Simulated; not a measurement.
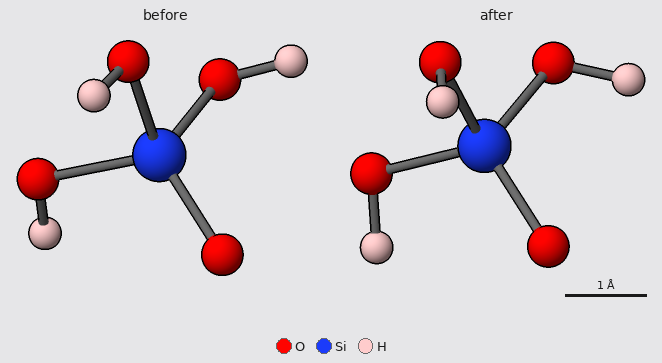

The structure of SiH$_{3}$O$_{4}$ (charge −1) before (left) and after (right) a relaxation, at one scale.

Style: ball-and-stick. Shown from a free direction.

The start comes from GFN2-xTB.

The calculation used RKS PBE0-D4/def2-TZVPD. (force threshold 0.005 eV/Å; at most 150 steps)

Question: What changed between the two?

Answer: The largest moves after the best rigid fit, 0.25 Å, are those of H atoms. Largest moves by element: H 0.25 Å, O 0.24 Å, Si 0.14 Å. Some distances before and after: O–Si 1.542 → 1.558 Å, H–O 0.951 → 0.959 Å. Among the angles between lasting bonds that change: Si–O–H 109.6° → 107.0°, Si–O–H 109.5° → 107.0°. Among other motions, groups turn about O–Si by about 35°, O–Si by about 35°, O–Si by about 35°. The energy falls by 0.090 eV in 9 accepted moves (10 points after the start). Largest force component: 0.46 eV/Å at the start, 0.0013 eV/Å at the end. The line search rejected the trial step at point 2 of the run, counted from 0.

Time and hardware: a run of the PBE0-D4/def2-TZVPD relaxation behind this (8 atoms in its input) took 62 s of wall time on 2 threads (processor not recorded). The program was a development build.
